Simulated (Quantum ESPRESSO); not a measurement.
# Dipole at the next field: honeycomb InP, 3 layers, AB stacking

How the rows were computed: Quantum ESPRESSO 7.5, vdW-DF-cx, GBRV ultrasoft, PBE files; sawtooth field along the normal with dipole correction, ions clamped, threshold 1e-9 Ry; cell area 15.282 Å².

| field (V/Å) | dipole (e Å a cell) |
| --- | --- |
| 0 | 0.21155 |
| 0.1 | 0.29901 |
| 0.2 | 0.38614 |

To predict: What is the dipole at −0.2 V/Å, and what electrostatic thickness 4πα/A follows from the rows?

**Worked estimate.** The slope is (0.38614 − (0.21155))/0.2 = 0.8729 e Å²/V, so 4πα/A = 180.95 × 0.8729/15.282 = 10.34 Å. Linear response gives p = 0.21155 + 0.8729 × (−0.2) = 0.03696 e Å; a parabola through the three rows gives 0.03564.

**Check.** p = 0.03562 e Å. The line misses by 0.8 % of the induced dipole and the parabola by 0.0 %. The response is linear over this range.

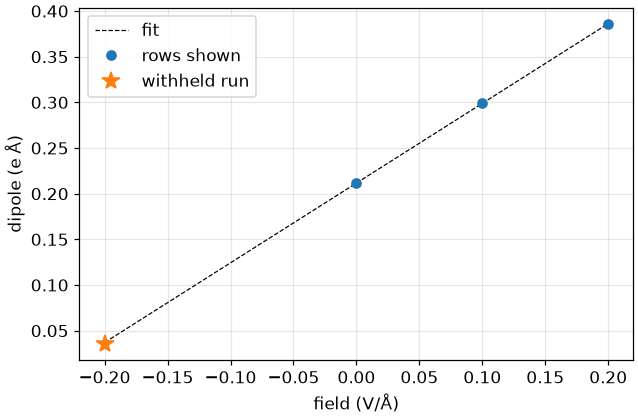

The rows shown, the fit and the withheld run.

**Limits.** Electrons alone respond; local and semilocal functionals tend to overscreen.

Wall times in the study that this comes from, which may hold more runs than are used here (Quantum ESPRESSO's pw.x, SCF, vdW-DF-cx, InP, 6 atoms, k-mesh 6×6×1, cutoff 40 Ry): 4 runs, 75 s to 1.8 min each, on 4 MPI ranks of Arm Neoverse V2, shared host.
